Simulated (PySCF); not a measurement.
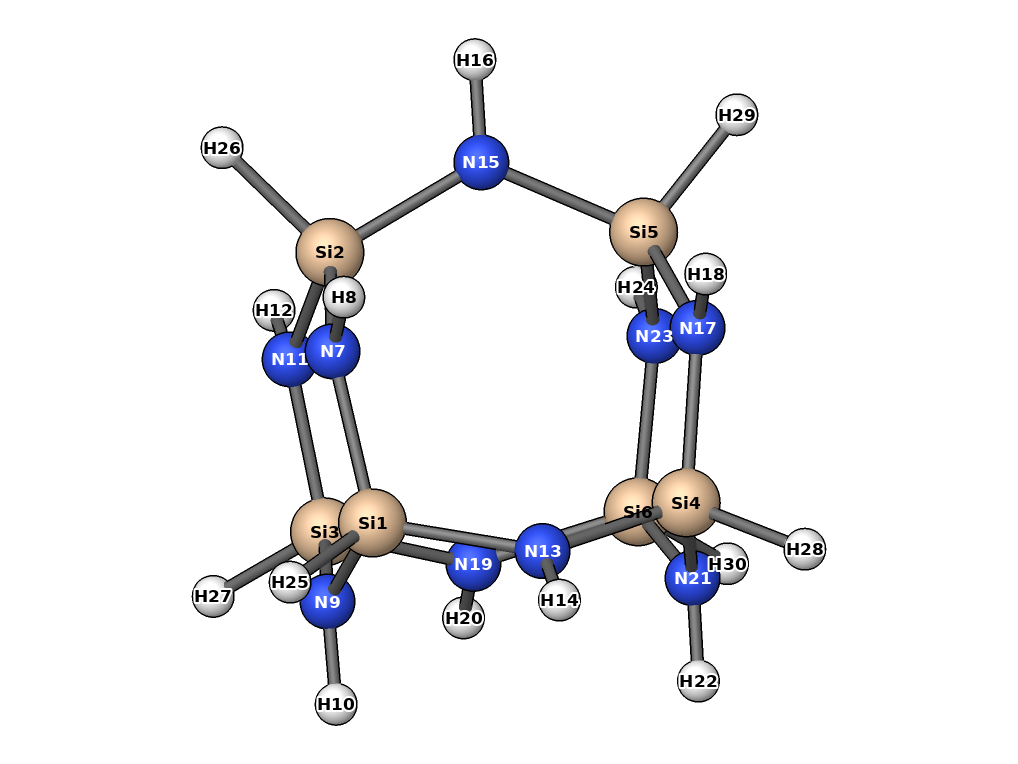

The questions are on isotropic NMR shieldings of the H atoms. The geometry was computed by an optimisation with GFN2-xTB. No frequency run is at hand to confirm it as a minimum. Properties computed with GIAO KT3/pcSseg-1 NMR shielding, non-relativistic, gas phase (PySCF 2.14.0).

List the isotropic NMR shieldings of the H atoms.

```csv
atom,σ (ppm)
H8,31.30
H10,31.31
H12,31.30
H14,30.02
H16,30.04
H18,31.32
H20,30.01
H22,31.30
H24,31.31
H25,26.76
H26,26.76
H27,26.77
H28,26.76
H29,26.75
H30,26.76
```

The geometry is semi-empirical. Around Si such bond lengths and angles can be off by a tenth of an ångström or more and by several degrees, and values that hang on the shape move with them.

Run time: a run of the KT3/pcSseg-1 NMR shielding calculation behind this (30 atoms in its input) took 58 s (wall time) on one thread of Arm Neoverse N1, with a peak memory of 0.62 GiB. The host was shared with other jobs, which can slow a run.
